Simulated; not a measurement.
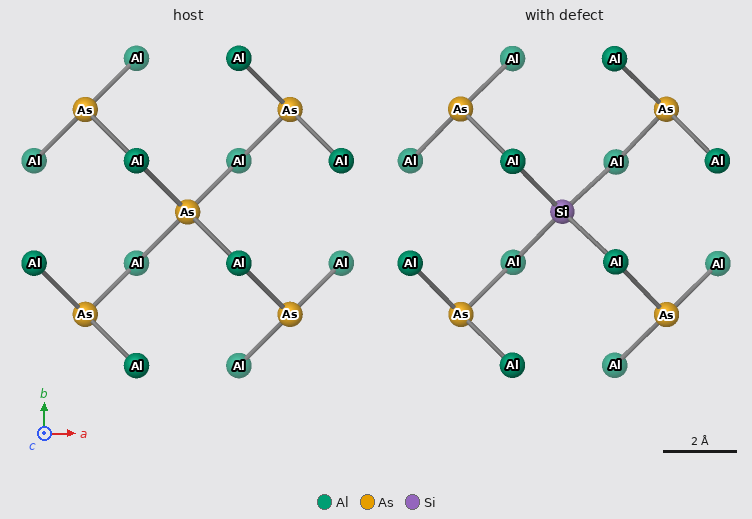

Left: perfect AlAs. Right: the same region with one point defect, after relaxing the atoms in a supercell of 64 sites. A ball-and-stick model of the atoms within 5.4 Å of one point, in a slice 4.2 Å thick across the line of sight, seen along the c axis.

Theory: DFT, PBEsol, PAW, plane waves. (plane-wave cutoff 420 eV; k-point mesh 1 × 1 × 1; mesh shifted by (0.25, 0.25, 0.25); collinear spin) Fermi-Dirac smearing of 0.01 eV. The axes drawn are those of the host's conventional cell.

### What kind of defect was made?

An arsenic atom is replaced by silicon.

The charge state of the cell is 0.

### What does the relaxation do around it?

In the host the As atom has 4 Al at 2.46 Å; the Si atom ends with 4 Al at 2.40 to 2.46 Å. Of the host's atoms, an aluminium atom moves furthest from its site, by 0.06 Å. The cell's net moment is 1.00 μB.

Run time: the PBEsol relaxation behind this (64 atoms in its input) needed 9 s of wall time on one NVIDIA GB300 GPU, with 8 threads of Arm Neoverse V2. The machine was shared with other jobs. The program was a development build.
